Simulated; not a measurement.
Sn2O2F: geometry relaxation (part 1 of 3)

Sn2O2F (slab, 5 atoms in the cell), computed with DFT PBE+D3(BJ), scalar-relativistic, plane waves, PAW, PAW set soft_1, spin-polarised.

The input holds or restrains some coordinates. Forces given for the steps count only the free coordinates. Figures and captions count atoms from 1; the log counts them from 0 in places.

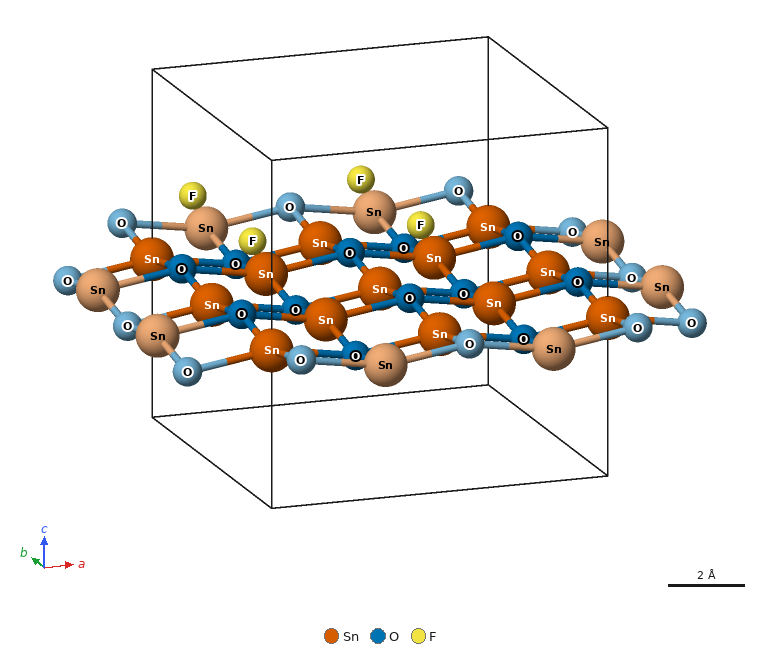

**Figure 1.** The starting structure (ball-and-stick view of the 2 × 2 repeat of the cell, with the vacuum cut short, seen slightly off an axis; neighbours outside the cell are drawn fainter). An atom can appear more than once, as a periodic image.

Input file:
```yaml
crystal:
  lattice:
    - [4.7229721344, 0.0, 0.0]
    - [0.0, 4.7229721344, 0.0]
    - [0.0, 0.0, 16.2275003221]
  atoms:
    - { symbol: Sn, position: [0.0, 0.0, 0.2689108042] }
    - { symbol: Sn, position: [0.5, 0.5, 0.2689108042] }
    - { symbol: O, position: [0.0, 0.5, 0.2913264661] }
    - { symbol: O, position: [0.5, 0.0, 0.2464951422] }
    - { symbol: F, position: [0.1, 0.6, 0.4047142315], spin: 1.0 }
basis:
  ecutwfc: 420
kpoints:
  mp_grid: { grid: [6, 6, 1] }
hamiltonian:
  xc: pbe
  pseudopotentials: { kind: paw, paw: { folder: soft_1 } }
  dispersion: d3bj
scf:
  occupations: { method: gaussian, width: 0.05 }
output:
  forces: true
  eigenvalues: true
  populations: true
  write_density: true
  write_potential: true
  elf: true
  volumetric_format: npy
magnetization:
  spin_polarized: true
relax:
  adjacent_minimum: "off"
  f_tol: 0.025
  max_steps: 16
  constraints: [{ sites: [0, 1, 2, 3] }, { sites: [4], fix: xy }]
efield:
  axis: 3
  dipole_correction: true
  ramp_width: 0.04
```

Machine: 1 thread of Intel Xeon @ 2.50GHz (Skylake/Cascade Lake), 32 GiB of memory available, shared host.

Command:
```bash
dft run input.yaml --threads 1 --pin off --max-ram 3072MiB --backend cpu --events-out ev --progress --plain --runs-dir out
```

The program's output:
```
Engine: dft, x86_64-unknown-linux-gnu
Pseudopotentials: kind: paw
Pseudopotential: Sn, paw, valence charge 14, recommended cutoff 420 eV (normal), [file]
Pseudopotential: O, paw, valence charge 6, recommended cutoff 420 eV (normal), [file]
Pseudopotential: F, paw, valence charge 7, recommended cutoff 420 eV (normal), [file]
Functional definition: PBE
  parameter kappa = 0.804
  parameter beta = 0.06672455060314922
  exchange = pbe_x(kappa = kappa, mu = beta*pi^2/3)
  correlation = pbe_c(beta = beta)
Crystal: 5 atoms, lattice volume = 361.978 Å³
Basis set: ecut = 420 eV, 7079 PW (Γ), exchange–correlation on 64×64×240 points (8 copies of the dense FFT grid, shifted against one another)
Bands: 29, of which v1, the nominal top of the filled ones, is band 24 counted from 1 (23 counted from 0)
Symmetry: 2 space group operations
k-points: 13 of 36 (time reversal used)
Non-local potential: Sn, projectors of the file, l = 0: 2, l = 1: 2, l = 2: 2, l = 3: 1
Non-local potential: O, projectors of the file, l = 0: 2, l = 1: 2, l = 2: 1
Non-local potential: F, projectors of the file, l = 0: 2, l = 1: 2, l = 2: 1
PAW form: soft (Blöchl's): semilocal exchange-correlation on the pseudo side does not see the compensation charge
PAW one-centre angular grid: Sn, 590 points (default); XC on 64 Gauss nodes
PAW one-centre angular grid: O, 110 points (default); XC on 64 Gauss nodes
PAW one-centre angular grid: F, 110 points (default); XC on 64 Gauss nodes
Starting moments: Σ|m| = 1 μB on 1 of 5 sites
Initial wavefunctions: pseudopotential atomic-orbital guess
Functional: x = pbe(κ = 0.804, μ = 0.2195149727645171), c = pbe(β = 0.06672455060314922)
SCF iter   1: F=—  HF=-13993.012444 eV  |F-HF|=—  |Δ(HF+E_count)|=         —  Δρ=4.74e-2 (↑2.94e-2 ↓4.74e-2)  dr2=2.48e1  dr2_m=1.13e0  M=0.081 μB ∫|m|=0.189 μB  β_m=0.30  ethr=3.10e-3  p=0.000 e·Å  D=3.29e-7 V/Å  ΔV_dip=-0.00 eV  dr2_dipole=1.02e0  V_vac-E_F(+/−)=7.59/7.59 eV  ⟨swp⟩=7.1  Hψ=3411  notcnv=0
efield: sawtooth ramp at fractional position 0.8056 (placed from the atoms, in the widest stretch of the axis that holds none; the zero of the levels goes with the place), width 0.0400; the density the first Hamiltonian is built on has a dipole p = 0.000 e·Å; the dipole correction subtracts the counter field D = 3.29e-7 V/Å, which shifts the + side's vacuum level by -0.00 eV against the − side's; the planar-averaged density in the ramp window peaks in size at 1.3e-6 e/Å³
preconditioner: auto → LDOS  [metal: Δε(μ)=0.042 eV  Ē_g=16.843 eV  σ=0.050 eV  W_gap=0.45  n_scr=50 (ndim 8)  ℏωp=13.4 eV  f_vac=0.684  D(μ)=5.80/eV (n_scr^D=28)]
spin=Collinear: LDOS preconditioning applied to the charge; magnetization (m = ρ↑ − ρ↓) channel mixes plain (no charge-response kernel on spin).
SCF iter   2: F=—  HF=-13991.026703 eV  |F-HF|=—  |Δ(HF+E_count)|=    1.99e0  Δρ=3.47e-2 (↑2.59e-2 ↓3.47e-2)  dr2=1.69e1  dr2_m=4.85e-1  M=0.150 μB ∫|m|=0.227 μB  β_m=0.30  ethr=3.10e-3  p=-0.131 e·Å  D=-6.55e-2 V/Å  ΔV_dip=1.06 eV  dr2_dipole=5.78e-1  V_vac-E_F(+/−)=7.85/6.79 eV  ⟨swp⟩=2.0  Hψ=1443  notcnv=0  defer=26  κ⁻¹=1.0e0(r=1)
SCF iter   3: F=—  HF=-13990.172470 eV  |F-HF|=—  |Δ(HF+E_count)|=   8.54e-1  Δρ=4.84e-2 (↑3.40e-2 ↓4.84e-2)  dr2=3.00e1  dr2_m=3.93e-1  M=0.944 μB ∫|m|=1.049 μB  β_m=1.00  ethr=3.10e-3  p=-0.580 e·Å  D=-2.90e-1 V/Å  ΔV_dip=4.70 eV  dr2_dipole=2.78e0  V_vac-E_F(+/−)=6.83/2.12 eV  ⟨swp⟩=3.3  Hψ=1629  notcnv=0  defer=26  κ⁻¹=3.5e-3(r=2)
SCF iter   4: F=—  HF=-13990.713841 eV  |F-HF|=—  |Δ(HF+E_count)|=   5.41e-1  Δρ=5.41e-2 (↑4.98e-2 ↓5.41e-2)  dr2=5.69e1  dr2_m=9.16e-2  M=0.897 μB ∫|m|=1.318 μB  β_m=1.00  ethr=3.10e-3  p=-0.623 e·Å  D=-3.12e-1 V/Å  ΔV_dip=5.06 eV  dr2_dipole=6.78e0  V_vac-E_F(+/−)=6.69/1.64 eV  ⟨swp⟩=2.5  Hψ=1419  notcnv=0  defer=24  κ⁻¹=2.7e-3(r=3)
SCF iter   5: F=—  HF=-13987.585987 eV  |F-HF|=—  |Δ(HF+E_count)|=    3.13e0  Δρ=2.02e-2 (↑2.02e-2 ↓2.00e-2)  dr2=2.85e0  dr2_m=3.14e-1  M=0.889 μB ∫|m|=0.971 μB  β_m=0.30  ethr=3.10e-3  p=-0.227 e·Å  D=-1.13e-1 V/Å  ΔV_dip=1.84 eV  dr2_dipole=1.53e-2  V_vac-E_F(+/−)=6.33/4.49 eV  ⟨swp⟩=3.6  Hψ=1761  notcnv=0  defer=29  κ⁻¹=9.7e-4(r=4)
SCF iter   6: F=—  HF=-13987.412026 eV  |F-HF|=—  |Δ(HF+E_count)|=   1.74e-1  Δρ=1.46e-2 (↑1.46e-2 ↓1.35e-2)  dr2=1.15e0  dr2_m=3.57e-1  M=0.628 μB ∫|m|=0.699 μB  β_m=0.30  ethr=3.10e-3  p=-0.163 e·Å  D=-8.17e-2 V/Å  ΔV_dip=1.33 eV  dr2_dipole=8.91e-2  V_vac-E_F(+/−)=6.27/4.95 eV  ⟨swp⟩=2.3  Hψ=1079  notcnv=0  defer=26  κ⁻¹=4.2e-4(r=5)
SCF iter   7: F=—  HF=-13987.281827 eV  |F-HF|=—  |Δ(HF+E_count)|=   1.30e-1  Δρ=9.32e-3 (↑9.32e-3 ↓8.48e-3)  dr2=5.22e-1  dr2_m=1.17e-1  M=0.849 μB ∫|m|=0.916 μB  β_m=0.30  ethr=2.44e-3  p=-0.320 e·Å  D=-1.60e-1 V/Å  ΔV_dip=2.60 eV  dr2_dipole=7.89e-3  V_vac-E_F(+/−)=6.62/4.02 eV  ⟨swp⟩=2.8  Hψ=1304  notcnv=0  defer=26  κ⁻¹=1.8e-4(r=6)
SCF iter   8: F=—  HF=-13987.284886 eV  |F-HF|=—  |Δ(HF+E_count)|=   3.06e-3  Δρ=6.60e-3 (↑6.13e-3 ↓6.60e-3)  dr2=7.78e-2  dr2_m=1.18e-1  M=0.665 μB ∫|m|=0.736 μB  β_m=0.30  ethr=1.11e-3  p=-0.282 e·Å  D=-1.41e-1 V/Å  ΔV_dip=2.29 eV  dr2_dipole=1.98e-2  V_vac-E_F(+/−)=6.54/4.25 eV  ⟨swp⟩=2.0  Hψ=1009  notcnv=0  defer=26  κ⁻¹=3.4e-5(r=7)
SCF iter   9: F=—  HF=-13987.312902 eV  |F-HF|=—  |Δ(HF+E_count)|=   2.80e-2  Δρ=4.43e-3 (↑4.43e-3 ↓3.87e-3)  dr2=2.14e-2  dr2_m=5.26e-2  M=0.667 μB ∫|m|=0.758 μB  β_m=0.30  ethr=1.66e-4  p=-0.341 e·Å  D=-1.70e-1 V/Å  ΔV_dip=2.76 eV  dr2_dipole=2.22e-3  V_vac-E_F(+/−)=6.78/4.02 eV  ⟨swp⟩=2.9  Hψ=1328  notcnv=0  defer=26  κ⁻¹=4.3e-6(r=8)
SCF iter  10: F=—  HF=-13987.321057 eV  |F-HF|=—  |Δ(HF+E_count)|=   8.15e-3  Δρ=3.50e-3 (↑3.50e-3 ↓2.32e-3)  dr2=1.01e-2  dr2_m=2.66e-2  M=0.667 μB ∫|m|=0.781 μB  β_m=1.00  ethr=4.56e-5  p=-0.362 e·Å  D=-1.81e-1 V/Å  ΔV_dip=2.94 eV  dr2_dipole=4.97e-7  V_vac-E_F(+/−)=6.81/3.87 eV  ⟨swp⟩=2.0  Hψ=944  notcnv=0  defer=26  κ⁻¹=4.0e-6(r=8)
SCF iter  11: F=—  HF=-13987.333426 eV  |F-HF|=—  |Δ(HF+E_count)|=   1.24e-2  Δρ=1.05e-3 (↑8.63e-4 ↓1.05e-3)  dr2=2.32e-3  dr2_m=2.33e-3  M=0.667 μB ∫|m|=0.786 μB  β_m=0.30  ethr=2.16e-5  p=-0.376 e·Å  D=-1.88e-1 V/Å  ΔV_dip=3.05 eV  dr2_dipole=3.64e-4  V_vac-E_F(+/−)=6.91/3.86 eV  ⟨swp⟩=2.0  Hψ=1230  notcnv=0  defer=26  κ⁻¹=3.4e-6(r=8)
SCF iter  12: F=—  HF=-13987.335605 eV  |F-HF|=—  |Δ(HF+E_count)|=   2.18e-3  Δρ=1.03e-3 (↑6.87e-4 ↓1.03e-3)  dr2=2.51e-3  dr2_m=1.88e-3  M=0.667 μB ∫|m|=0.787 μB  β_m=1.20  ethr=4.93e-6  p=-0.379 e·Å  D=-1.89e-1 V/Å  ΔV_dip=3.07 eV  dr2_dipole=3.87e-4  V_vac-E_F(+/−)=6.93/3.86 eV  ⟨swp⟩=1.5  Hψ=795  notcnv=0  defer=26
Mixer restart at iter 12: flushing history
spin-set hold released at iteration 12 (site moments contracting): the magnetisation degrees of freedom join the quasi-Newton model from the next iteration; the mixer history was flushed
SCF iter  13: F=—  HF=-13987.336697 eV  |F-HF|=—  |Δ(HF+E_count)|=   1.09e-3  Δρ=6.67e-4 (↑4.10e-4 ↓6.67e-4)  dr2=4.31e-3  dr2_m=1.17e-4  M=0.667 μB ∫|m|=0.791 μB  β_m=0.39  ethr=4.93e-6  p=-0.380 e·Å  D=-1.90e-1 V/Å  ΔV_dip=3.08 eV  dr2_dipole=5.88e-4  V_vac-E_F(+/−)=6.95/3.86 eV  ⟨swp⟩=2.0  Hψ=1084  notcnv=0  defer=26
density mixer auto → msr1: a metal under ldos (density of states about μ 0.53 of a free-electron gas's, 50 screened modes)
SCF iter  14: F=—  HF=-13987.337953 eV  |F-HF|=—  |Δ(HF+E_count)|=   1.26e-3  Δρ=6.92e-4 (↑3.36e-4 ↓6.92e-4)  dr2=4.13e-3  dr2_m=2.14e-4  M=0.667 μB ∫|m|=0.793 μB  β_m=0.70  ethr=4.93e-6  p=-0.382 e·Å  D=-1.91e-1 V/Å  ΔV_dip=3.10 eV  dr2_dipole=5.11e-4  V_vac-E_F(+/−)=6.96/3.86 eV  ⟨swp⟩=1.4  Hψ=742  notcnv=0  defer=26
SCF iter  15: F=—  HF=-13987.337783 eV  |F-HF|=—  |Δ(HF+E_count)|=   1.71e-4  Δρ=5.54e-4 (↑3.69e-4 ↓5.54e-4)  dr2=3.64e-3  dr2_m=7.50e-5  M=0.667 μB ∫|m|=0.800 μB  β_m=0.85  ethr=4.93e-6  p=-0.386 e·Å  D=-1.93e-1 V/Å  ΔV_dip=3.13 eV  dr2_dipole=3.66e-4  V_vac-E_F(+/−)=6.99/3.86 eV  ⟨swp⟩=2.0  Hψ=979  notcnv=0  defer=26
SCF iter  16: F=—  HF=-13987.338524 eV  |F-HF|=—  |Δ(HF+E_count)|=   7.41e-4  Δρ=3.42e-4 (↑3.20e-4 ↓3.42e-4)  dr2=1.68e-3  dr2_m=1.18e-5  M=0.667 μB ∫|m|=0.809 μB  β_m=0.71  ethr=4.93e-6  p=-0.390 e·Å  D=-1.95e-1 V/Å  ΔV_dip=3.16 eV  dr2_dipole=6.39e-6  V_vac-E_F(+/−)=7.01/3.84 eV  ⟨swp⟩=1.4  Hψ=762  notcnv=0  defer=26
SCF iter  17: F=—  HF=-13987.338568 eV  |F-HF|=—  |Δ(HF+E_count)|=   4.38e-5  Δρ=1.54e-4 (↑1.11e-4 ↓1.54e-4)  dr2=2.69e-4  dr2_m=6.28e-6  M=0.668 μB ∫|m|=0.814 μB  β_m=0.71  ethr=3.57e-6  p=-0.390 e·Å  D=-1.95e-1 V/Å  ΔV_dip=3.17 eV  dr2_dipole=1.75e-5  V_vac-E_F(+/−)=7.01/3.84 eV  ⟨swp⟩=2.6  Hψ=1382  notcnv=0  defer=26
SCF iter  18: F=—  HF=-13987.338627 eV  |F-HF|=—  |Δ(HF+E_count)|=   5.88e-5  Δρ=5.79e-5 (↑3.86e-5 ↓5.79e-5)  dr2=2.95e-5  dr2_m=1.38e-6  M=0.668 μB ∫|m|=0.817 μB  β_m=0.75  ethr=5.73e-7  p=-0.391 e·Å  D=-1.96e-1 V/Å  ΔV_dip=3.17 eV  dr2_dipole=5.69e-7  V_vac-E_F(+/−)=7.00/3.83 eV  ⟨swp⟩=1.5  Hψ=794  notcnv=0  defer=26
SCF iter  19: F=-13987.338651 eV  HF=-13987.338646 eV  |F-HF|=5.82e-6  |Δ(HF+E_count)|=   1.88e-5  Δρ=2.48e-5 (↑2.46e-5 ↓2.48e-5)  dr2=7.09e-6  dr2_m=2.32e-7  M=0.668 μB ∫|m|=0.817 μB  ethr=3.32e-8  p=-0.391 e·Å  D=-1.95e-1 V/Å  ΔV_dip=3.17 eV  dr2_dipole=2.48e-9  V_vac-E_F(+/−)=7.00/3.83 eV  ⟨swp⟩=24.5  Hψ=8078  notcnv=0
SCF 1 converged in 19 iterations: F = -13987.338651 eV  dr2 = 7.09e-6
  greatest PAW one-centre occupation: 0.994 electrons in one spin orbital (limit 2), on the Sn atom at site 0 (counted from 0), in its partial waves of l = 2
relax step   1: F+E_penalty+E_count = -13987.33865134 eV  Δ(F+E_penalty+E_count) = +0.000e0 eV  max|allowed force component| = 7.599e-1 eV/Å  Δτ_max = 0.0000 Å  (19 SCF iters, dr2 threshold 1.56e-5 eV, accepted)
Initial density: handed on by an earlier stage of this run
Starting moments: Σ|m| = 1 μB on 1 of 5 sites; this step starts from the density that it was given
Initial wavefunctions: those handed on with the density
iter 1 solved again at ethr=4.15e-4 eV; its pass at ethr=3.10e-3 eV (dr2=1.95e-1 eV) is discarded
```

The PBE+D3(BJ) relaxation behind this (5 atoms in its input) took 2.2 min (wall time) on one thread of Intel Xeon Platinum 8259CL (Skylake/Cascade Lake). The machine was shared, so the time is rough. The program was a development build.
